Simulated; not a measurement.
# CBrF3 (bromofluoroform) at wB97M-V/def2-SVP

What is the electronic atomisation energy of CBrF3 (bromofluoroform) at wB97M-V/def2-SVP? 

Program for the calculation: unnamed code.

59 further runs of the same task are left out: 8 that didn't finish, 51 set aside as unsound or not needed.

### Step 1. The system as given

The species is CBrF3 (5 atoms), meant as a singlet with charge 0. SMILES: `FC(F)(F)Br`. The shape is that of a PBE0-D4/def2-TZVP optimisation.

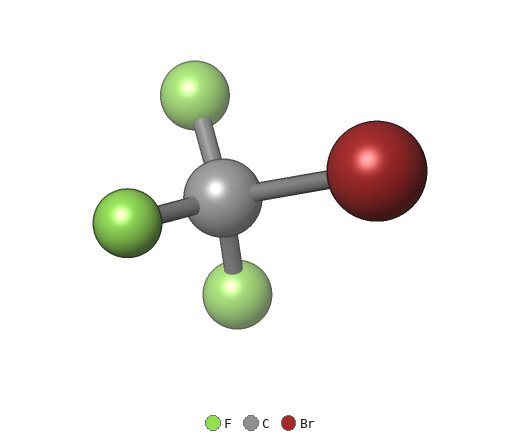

The structure, seen from a chosen angle (fluorine green, carbon grey, bromine red).

### Step 2. The energy at wB97M-V/def2-SVP

Input file run.yaml:

```yaml
crystal:
  periodic: [false, false, false]
  atoms:
    - {symbol: F, position_ang: [0.037000, 0.053990, 1.362470]}
    - {symbol: C, position_ang: [0.040800, -0.093400, 0.049910]}
    - {symbol: F, position_ang: [-0.703820, -1.138350, -0.263400]}
    - {symbol: F, position_ang: [1.279480, -0.318030, -0.349770]}
    - {symbol: Br, position_ang: [-0.653460, 1.495800, -0.799190]}
basis:
  gaussian:
    orbitals: def2-SVP
accuracy: high
hamiltonian:
  xc: {name: wB97M-V}
output: {orbitals: {seedname: orbitals}}
```

Launch:

```
$ dft run run.yaml --threads 1 --pin off --max-ram 3480MiB --events-out events.jsonl --progress --plain --runs-dir runs
```

Output:

```text
Warning: RAYON_NUM_THREADS=1 ignored (pool sized by the plan → 1); use --threads N
Functional definition: wB97M-V
  name "wB97M-V"
  parameter omega = 0.3/bohr
  parameter cx = 0.15
  parameter cx01 = 1.007
  parameter cx10 = 0.259
  parameter css00 = 0.443
  parameter css04 = -1.437
  parameter css10 = -4.535
  parameter css20 = -3.390
  parameter css43 = 4.278
  parameter cos00 = 1.000
  parameter cos10 = 1.358
  parameter cos20 = 2.924
  parameter cos21 = -8.812
  parameter cos60 = -1.390
  parameter cos61 = 9.142
  parameter b = 6.0
  parameter c = 0.01
  gx(w, u) = 1 - cx + cx01*u + cx10*w
  gss(w, u) = css00 + css04*u^4 + css10*w + css20*w^2 + css43*w^4*u^3
  gos(w, u) = cos00 + cos10*w + (cos20 + cos21*u)*w^2 + (cos60 + cos61*u)*w^6
  exchange = spin_sum(e_x_unif_sr(omega)*gx(b97_w, b97_u_x)) + cx*exact_x_sr(omega) + exact_x_lr(omega)
  correlation = spin_sum(e_c_pw_mod_same_spin*gss(b97_w, b97_u_same))
      + integral(e_c_pw_mod_opposite_spin*gos(b97_w_opposite, b97_u_opposite)) + vv10(b, c)
1774 factors; integrals over basis functions are off by at most 1.1e-8 eV
255 factors; integrals over basis functions are off by at most 1.9e-9 eV
mean field evaluation 1: about -79208.3449 eV, gradient 4.6e1 eV
mean field evaluation 2: about -79207.9863 eV, gradient 5.2e1 eV
mean field evaluation 4: about -79212.0530 eV, gradient 6.3e-1 eV
mean field evaluation 8: about -79212.1651 eV, gradient 7.0e-2 eV
mean field evaluation 16: about -79212.1651 eV, gradient 1.1e-5 eV
mean field -79212.16507762 eV, -2910.9933746688 hartree, gradient 4.7e-8 eV, S^2 0.000000; 0 other end points of the search recorded, 0 dependent functions left out
reference -79212.16507978 eV, -2910.9933747481 hartree; 34, 34 occupied and 54, 54 virtual orbitals, 1774 factors
Total energy: -79212.16507978 eV, -2910.9933747481 hartree
```

It took 71 s on 1 thread of Arm Neoverse V2, shared host; peak memory 0.54 GiB.

### Step 3. The Br atom at the same level

Input file molecule.yaml:

```yaml
basis:
  gaussian: {orbitals: def2-SVP}
crystal:
  periodic: [false, false, false]
  atoms:
    - symbol: Br
      position_ang: [0.000000, 0.000000, 0.000000]
magnetization: {spin_polarized: true, initial_magnetization: 1}
hamiltonian: {xc: {name: wB97M-V}}
accuracy: high
```

Launch:

```
$ dft run molecule.yaml --threads 1 --pin off --max-ram 3480MiB --events-out events.jsonl --progress --plain --runs-dir runs
```

Output (excerpt; [...] marks lines left out):

```text
Warning: RAYON_NUM_THREADS=1 ignored (pool sized by the plan → 1); use --threads N
[... 2 set-up lines as earlier in the session ...]
[...]
  gx(w, u) = 1 - cx + cx01*u + cx10*w
  gss(w, u) = css00 + css04*u^4 + css10*w + css20*w^2 + css43*w^4*u^3
  gos(w, u) = cos00 + cos10*w + (cos20 + cos21*u)*w^2 + (cos60 + cos61*u)*w^6
[...]
      + integral(e_c_pw_mod_opposite_spin*gos(b97_w_opposite, b97_u_opposite)) + vv10(b, c)
307 factors; integrals over basis functions are off by at most 4.2e-9 eV
76 factors; integrals over basis functions are off by at most 1.3e-9 eV
[...]
mean field -70032.75499695 eV, -2573.6562762317 hartree, gradient 3.9e-8 eV, S^2 0.751461; 0 other end points of the search recorded, 0 dependent functions left out
reference -70032.75499878 eV, -2573.6562762990 hartree; 18, 17 occupied and 14, 15 virtual orbitals, 307 factors
Total energy: -70032.75499878 eV, -2573.6562762990 hartree
```

Run time: 11 s. Hardware: 1 thread of Arm Neoverse V2, shared host; peak memory 0.27 GiB.

### Step 4. The C atom, same level

Input file run.yaml:

```yaml
crystal:
  periodic: [false, false, false]
  atoms:
    - symbol: C
      position_ang: [0.000000, 0.000000, 0.000000]
basis:
  gaussian:
    orbitals: def2-SVP
accuracy: high
magnetization:
  spin_polarized: true
  initial_magnetization: 2
hamiltonian:
  xc: {name: wB97M-V}
```

Run the same way, it converges to -37.79948 Eh (log not shown).

### Step 5. The F atom at the same level

Input file run.yaml:

```yaml
basis:
  gaussian:
    orbitals: def2-SVP
crystal:
  periodic: [false, false, false]
  atoms:
    - {symbol: F, position_ang: [0.000000, 0.000000, 0.000000]}
accuracy: high
magnetization:
  spin_polarized: true
  initial_magnetization: 1
hamiltonian:
  xc: {name: wB97M-V}
```

Run the same way, it converges to -99.61431 Eh (log not shown).

### Step 6. Results

At wB97M-V/def2-SVP:

```
                     quantity           value
       molecule: total energy  -2910.99337 Eh
        molecule: HOMO energy       -11.34 eV
        molecule: LUMO energy         1.79 eV
      molecule: HOMO–LUMO gap        13.13 eV
        Br atom: total energy  -2573.65628 Eh
                Br atom: ⟨S²⟩           0.751
         C atom: total energy    -37.79948 Eh
                 C atom: ⟨S²⟩           2.002
         F atom: total energy    -99.61431 Eh
                 F atom: ⟨S²⟩           0.751
electronic atomisation energy       18.904 eV
```

What this shows: Taking the molecule apart into free atoms costs 18.90 eV (436 kcal/mol), before zero-point energy and without spin-orbit coupling.
